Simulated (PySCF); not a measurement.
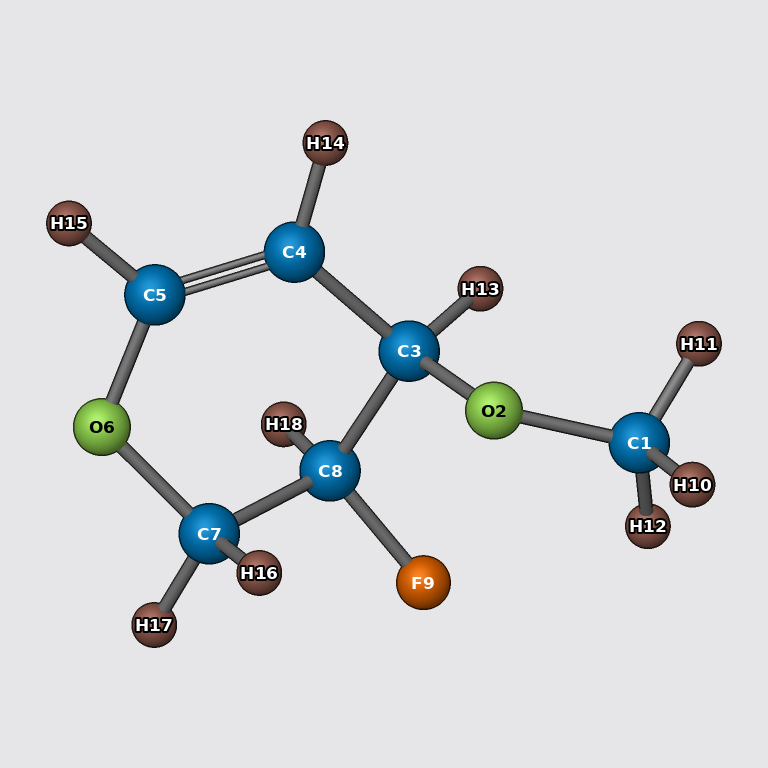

The questions are on isotropic NMR shieldings of the C atoms. The geometry was computed by an optimisation with PBE0-D3(BJ)/def2-SVP. No frequency run is at hand to confirm it as a minimum. Level of theory: GIAO PBE0/pcSseg-1 NMR shielding, non-relativistic, gas phase (PySCF 2.14.0).

Q: Which C atom is the most shielded (lowest chemical shift)?

A: C1 (123.7 ppm).

Q: Which C atom is the least shielded (highest chemical shift)?

A: C5 (30.0 ppm).

Q: How wide is the range of C shifts?

A: 93.7 ppm.

List the isotropic NMR shieldings of the C atoms.

```json
{"atom": "C1", "σ (ppm)": "123.7"}
{"atom": "C3", "σ (ppm)": "113.4"}
{"atom": "C4", "σ (ppm)": "82.1"}
{"atom": "C5", "σ (ppm)": "30.0"}
{"atom": "C7", "σ (ppm)": "121.5"}
{"atom": "C8", "σ (ppm)": "92.7"}
```

Time and hardware: the PBE0/pcSseg-1 NMR shielding run behind this (18 atoms in its input) took 1.7 min of wall time on one thread of Intel Xeon at 2.5 GHz, with a peak memory of 1 GiB. The host was shared with other jobs, which can slow a run.
